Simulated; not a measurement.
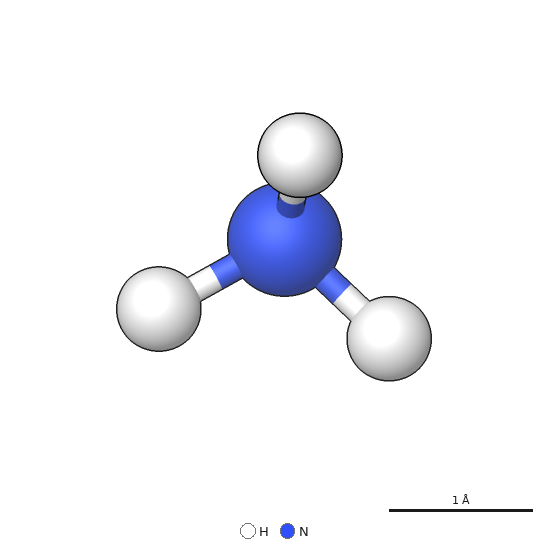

Ball-and-stick drawing of a structure. Every bond is drawn as one stick, whatever its order.

Question: What is the molecular formula?

Answer: NH3, 4 atoms: 1 nitrogen and 3 hydrogen.

Question: How many atoms are distinct by symmetry?

Answer: 2: 3 H, 1 N.

Question: How many bonds of each kind are drawn?

Answer: 3 N–H. Sticks follow a distance rule.

Question: Which point group does it belong to?

Answer: C3v.

The parts below concern this one geometry. Atoms keep their numbers from picture to picture. The computed structure is the end point of a PBE0-D4/def2-TZVP optimisation.

Geometry

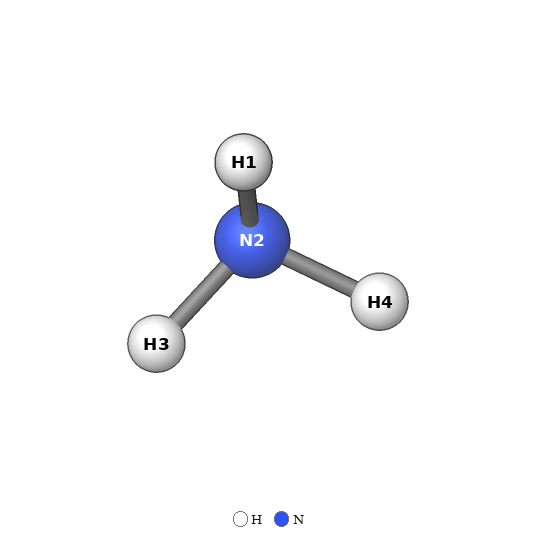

Numbered structure.

Give these bond angles: H1–N2–H3.

```csv
angle,degrees
H1–N2–H3,107.0
```

Electronic properties

Properties computed with RKS PBE0-D4/def2-TZVP.

Computed properties:

- dipole moment: 1.69 D
- harmonic zero-point energy: 90.5 kJ/mol

Charges

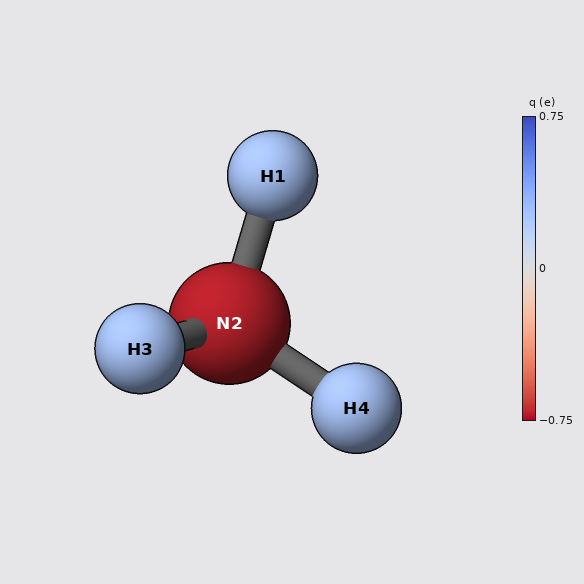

Atoms are coloured by their Mulliken charges. Properties computed with RKS PBE0-D4/def2-TZVP.

Give the Mulliken charges atom by atom.

```json
{"atom": "H1", "value (e)": "0.23"}
{"atom": "N2", "value (e)": "−0.70"}
{"atom": "H3", "value (e)": "0.23"}
{"atom": "H4", "value (e)": "0.23"}
```

Thermal motion

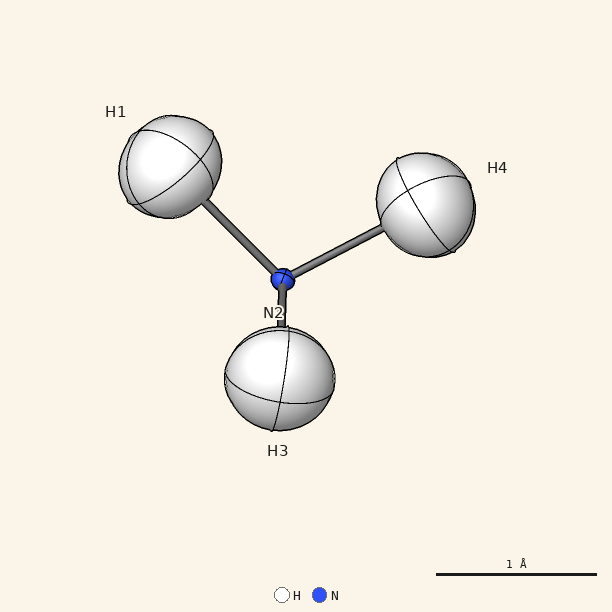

Displacement ellipsoids at the 50 % level, enlarged 3 times, from the internal vibrations of the free molecule (harmonic, no overall translation or rotation; no half-axis is drawn under 0.075 Å). Vibrations computed with RKS PBE0-D4/def2-TZVP. Temperature: 298 K.

Question: Which atom moves most?

Answer: H1, H3, H4, with U_eq = 0.0051 Å².

List U_eq and the three principal root-mean-square amplitudes for each kind of atom.

```json
{"atom": "H1, H3, H4", "U_eq (Å²)": "0.0051", "rms amplitudes (Å)": "0.066, 0.074, 0.074"}
{"atom": "N2", "U_eq (Å²)": "0.00011", "rms amplitudes (Å)": "0.008, 0.008, 0.014"}
```

Mulliken values depend strongly on the basis set and can even reverse the polarity of a bond.

Wall-clock times with 4 atoms in the input: PBE0-D4/def2-TZVP relaxation, 0.65 s; PBE0-D4/def2-TZVP vibrational analysis, 2.1 s. They ran on 4 threads of Arm Neoverse V2. Launch command: `dft run in.yaml --threads 4 --pin off --events-out ev --progress --plain --max-ram 9574MiB`. The times give a sense of scale, and aren't a controlled comparison. The hosts were shared, and the program was a development build.
